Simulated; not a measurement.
**Run report: BaTe, single-point calculation**

System: BaTe (Fm-3m, 2 atoms in the cell).
Method: DFT revPBE + D4, scalar-relativistic, plane waves, PAW, no spin polarisation.

It belongs to a series of runs on one base structure; here: volume × 1.02.

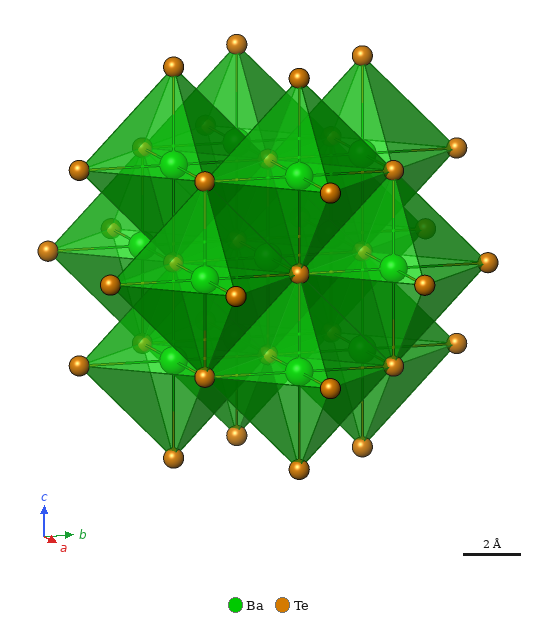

**Figure 1.** The input geometry (polyhedral view of the cell 4 times as large as that of the calculation, set on its symmetry axes, seen slightly off an axis; polyhedra are completed across the faces of the cell). An atom can appear more than once, as a periodic image.

### The input
```yaml
crystal:
  lattice:
    - [0.0, 3.5232406005, 3.5232406005]
    - [3.5232406005, 0.0, 3.5232406005]
    - [3.5232406005, 3.5232406005, 0.0]
  atoms:
    - { symbol: Ba, position: [0.5, 0.5, 0.5] }
    - { symbol: Te, position: [0.0, 0.0, 0.0] }
basis:
  ecutwfc: 420
  ecutrho_ratio: 4
kpoints:
  mp_grid: { grid: [6, 6, 6] }
hamiltonian:
  xc: revpbe
  dispersion: d4
scf:
  occupations: { method: gaussian, width: 0.05 }
output:
  forces: true
  stress: true
  eigenvalues: true
```

Hardware: 4 threads of Arm Neoverse V1, 24 GiB of memory available, shared host.

Launch command:
```bash
dft run input.yaml --threads 4 --pin off --max-ram 8192MiB --backend cpu --events-out ev --progress --plain --runs-dir out
```

### Output
```
Engine: dft, aarch64-unknown-linux-gnu
Pseudopotentials: kind: paw
Pseudopotential: Ba, paw, valence charge 10, recommended cutoff 420 eV (normal), Ba.paw
Pseudopotential: Te, paw, valence charge 16, recommended cutoff 420 eV (normal), Te.paw
Functional definition: revPBE
  parameter kappa = 1.245
  parameter beta = 0.06672455060314922
  exchange = pbe_x(kappa = kappa, mu = beta*pi^2/3)
  correlation = pbe_c(beta = beta)
Crystal: 2 atoms, lattice volume = 87.470 Å³
Basis set: ecut = 420 eV, 1687 PW (Γ), exchange–correlation on 72×72×72 points (8 copies of the dense FFT grid, shifted against one another)
Bands: 17, of which v1, the nominal top of the filled ones, is band 13 counted from 1 (12 counted from 0)
Symmetry: 48 space group operations
Space group: Fm-3m (ITA 225), of the structure as read, at distance tolerance 4.4e-5 Å
k-points: 16 of 216
Non-local potential: Ba, projectors of the file, l = 0: 3, l = 1: 2, l = 2: 2, l = 3: 2
Non-local potential: Te, projectors of the file, l = 0: 2, l = 1: 2, l = 2: 2, l = 3: 2
PAW form: soft (Blöchl's): semilocal exchange-correlation on the pseudo side does not see the compensation charge
PAW frozen core: Ba, regenerated for the run's functional, and the local potential with it (the file was generated under x = pbe(κ = 0.804, μ = 0.2195149727645171), c = pbe(β = 0.06672455060314922))
PAW frozen core: Te, regenerated for the run's functional, and the local potential with it (the file was generated under x = pbe(κ = 0.804, μ = 0.2195149727645171), c = pbe(β = 0.06672455060314922))
PAW one-centre angular grid: Ba, 194 points (default); XC on 64 Gauss nodes
PAW one-centre angular grid: Te, 590 points (default); XC on 64 Gauss nodes
Initial density: superposition of atomic densities (neutral atoms: chi_scale 0, normalization atom), corrected by the library's trained network
Initial wavefunctions: pseudopotential atomic-orbital guess
Functional: x = revpbe(κ = 1.245, μ = 0.2195149727645171), c = pbe(β = 0.06672455060314922)
SCF iter   1: F=—  HF=-12947.121653 eV  |F-HF|=—  |Δ(HF+E_count)|=         —  Δρ=8.51e-4  dr2=3.30e-4  ethr=1.77e-3  ⟨swp⟩=9.2  Hψ=1766  notcnv=0
preconditioner: auto → none  [insulator: Δε(μ)=1.712 eV  Ē_g=11.248 eV  σ=0.050 eV  W_gap=1.00  n_scr=14 (ndim 8)  ℏωp=14.9 eV  f_vac=0.013  D(μ)=0.00/eV (n_scr^D=0)  ε∞_Penn≈2.7]
SCF iter   2: F=—  HF=-12947.121624 eV  |F-HF|=—  |Δ(HF+E_count)|=   2.88e-5  Δρ=4.87e-4  dr2=1.42e-4  ethr=1.27e-6  ⟨swp⟩=3.2  Hψ=739  notcnv=0
SCF iter   3: F=—  HF=-12947.121810 eV  |F-HF|=—  |Δ(HF+E_count)|=   1.86e-4  Δρ=2.10e-4  dr2=9.77e-5  ethr=5.48e-7  ⟨swp⟩=2.1  Hψ=479  notcnv=0
SCF iter   4: F=—  HF=-12947.121794 eV  |F-HF|=—  |Δ(HF+E_count)|=   1.63e-5  Δρ=6.42e-5  dr2=9.50e-6  ethr=3.76e-7  ⟨swp⟩=2.0  Hψ=336  notcnv=0
iter 5 did not close the SCF: its close was put off for the readings that it lacked (scf_convergence_deferred on its scf_iter line)
SCF iter   5: F=-12947.121794 eV  HF=-12947.121794 eV  |F-HF|=2.54e-8  |Δ(HF+E_count)|=   1.76e-8  Δρ=7.43e-6  dr2=8.40e-8  ethr=3.65e-8  ⟨swp⟩=3.0  Hψ=486  notcnv=0
SCF iter   6: F=-12947.121794 eV  HF=-12947.121794 eV  |F-HF|=1.43e-9  |Δ(HF+E_count)|=   3.21e-8  Δρ=7.31e-7  dr2=5.00e-10  ethr=3.23e-10  ⟨swp⟩=4.4  Hψ=1536  notcnv=0
SCF 1 converged in 6 iterations: F = -12947.121794 eV  dr2 = 5.00e-10
  greatest PAW one-centre occupation: 0.997 electrons in one spin orbital (limit 2), on the Te atom at site 1 (counted from 0), in its partial waves of l = 2
SCF converged after 6 iterations
Free energy (F): -12947.121794 eV
Harris-Foulkes:  -12947.121794 eV  (|F-HF|=1.43e-9)
Internal energy: -12947.121794 eV  (E = F + TS)
E sigma→0 (E₀):  -12947.121794 eV
Fermi energy:    7.128938 eV
--- Per-component energies (eV) ---
  E_band       = -336.976465
  E_kinetic    = 349.365682
  E_local      = -1869.080335  (includes V_loc(G=0)·N_el)
  E_nonlocal   = -254.076444
  E_hartree    = 1046.732884
  E_xc         = -293.632732
  E_vxc        = -240.700991  (∫ρ·V_xc dr)
  E_paw        = -9901.541841  (= ΣΔE_a)
  E_vpaw       = -415.950301  (= ΣTr[D̂ρ^β])
  E_aug_tail   = -0.000194  (compensation charges beyond the density's cutoff)
  E_ewald      = -2024.033200
  E_disp       = -0.792643  (pairwise vdW)
  E_core_change = -0.062972  (= ΣΔE_core)
  E_smearing   = -0.000000  (= −TS)
  E_closure    = -0.000000  (closes the sum)
  Σ components = -12947.121794   (vs F -12947.121794, Δ=0.00e0)
--- Forces (eV/Å), atoms counted from 1 ---
  atom   1  Ba     0.00000000    -0.00000000     0.00000000
  atom   2  Te    -0.00000000    -0.00000000    -0.00000000
  max |Σ_I F_I| component: 5.72e-30 eV/Å
--- Stress (GPa, compression-positive) ---
       -0.562656      -0.000000      -0.000000
       -0.000000      -0.562656       0.000000
       -0.000000      -0.000000      -0.562656
  P = ⅓ Tr σ = -0.5627 GPa (-5.627 kbar)
--- Band table (eV; the first three rows and the last of 16) ---
  k-point 0: bands = ["-28.5988", "-28.5988", "-28.5903", "-28.5903", "-28.5903", "-20.7224", "-5.8787", "-5.8787", "-5.8787", "-3.1482", "6.2643", "6.2643", "6.2643", "9.3076", "9.3523", "9.3523", "9.3523"]
  k-point 1: bands = ["-28.5988", "-28.5988", "-28.5903", "-28.5903", "-28.5903", "-20.7195", "-5.9851", "-5.8812", "-5.8812", "-2.9740", "5.5330", "5.9311", "5.9311", "9.3766", "9.6667", "9.6667", "10.3323"]
  k-point 2: bands = ["-28.5988", "-28.5988", "-28.5903", "-28.5902", "-28.5902", "-20.7136", "-6.1710", "-5.8860", "-5.8860", "-2.6420", "4.5691", "5.4417", "5.4417", "9.7676", "10.4850", "10.4850", "11.6846"]
  k-point 15: bands = ["-28.5990", "-28.5987", "-28.5903", "-28.5902", "-28.5901", "-20.7064", "-6.0386", "-5.9980", "-5.9824", "-2.8161", "5.2682", "5.2885", "5.5862", "8.9537", "10.8511", "11.0274", "11.5724"]
```

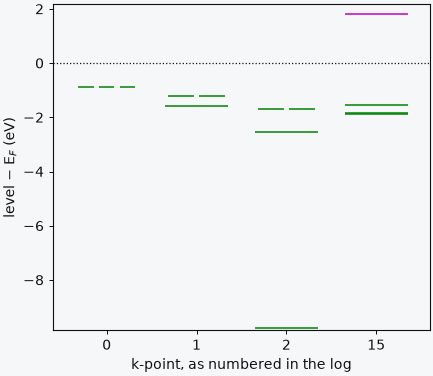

**Figure 2.** Kohn–Sham levels near the Fermi level (dotted) at the few k-points that the log prints; levels within 0.02 eV of each other stand side by side. Among these points the highest filled and lowest empty levels are 2.69 eV apart; the gap on the full mesh, 1.73 eV, has an edge at a point that isn't printed.

### Key numbers

| quantity | value |
| --- | --- |
| outcome | converged |
| space group (tolerance 0.01 Å) | Fm-3m (225) |
| electrons treated | 26 |
| free energy | −12947.1218 eV |
| dispersion energy | −0.7926 eV |
| Fermi energy | 7.129 eV |
| gap on the k-point mesh | 1.73 eV |
| pressure | −0.56 GPa |
| largest force (length of the vector) | under 0.001 eV/Å |
| wall time | 1.2 s (CPU time 3.7 s) |
| peak memory | 0.37 GiB |
